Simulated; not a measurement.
# How the atoms sit in CsPbCl₃

CsPbCl₃ in the tetragonal space group I4/mcm; a = 7.775 Å and c = 11.384 Å. The picture shows the structure after relaxing cell and atoms with PBEsol.

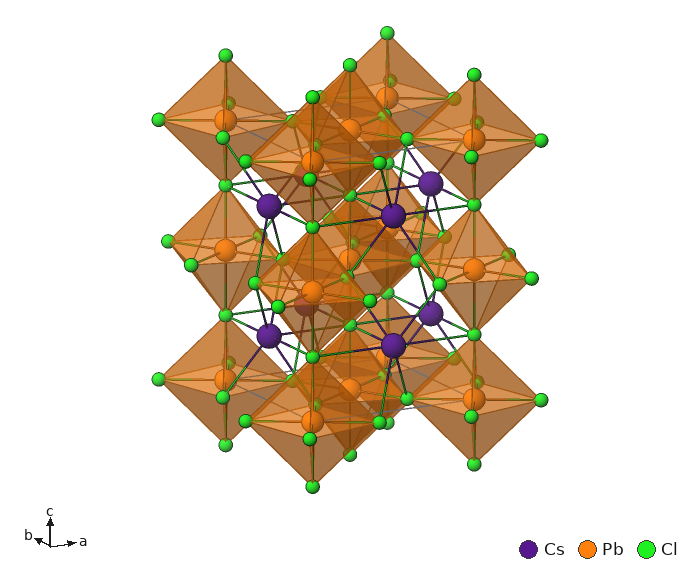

The Pb atoms sit inside the shaded polyhedra. The frame is the conventional cell. Atoms beyond the cell are drawn where they complete the neighbours of those inside.

Each Cs has eight Cl neighbours, four at 3.51 Å and four at 3.89 Å. Each Pb has six Cl neighbours, 2.84–2.85 Å away, at the corners of an octahedron. The PbCl₆ octahedra share corners with one another. Taken together, the bonds run through the whole crystal in three dimensions.

With 4 formula units in a cell of 688.2 Å³ the density is 4.31 g/cm³. The structure was constructed for the calculation and doesn't come from an experiment.

Cost of the run (cell relaxation, PBEsol, CsPbCl3, 10 atoms, k-mesh 6×6×6, cutoff 420 eV): 25 s of wall time on 4 threads of Arm Neoverse V1, shared host.
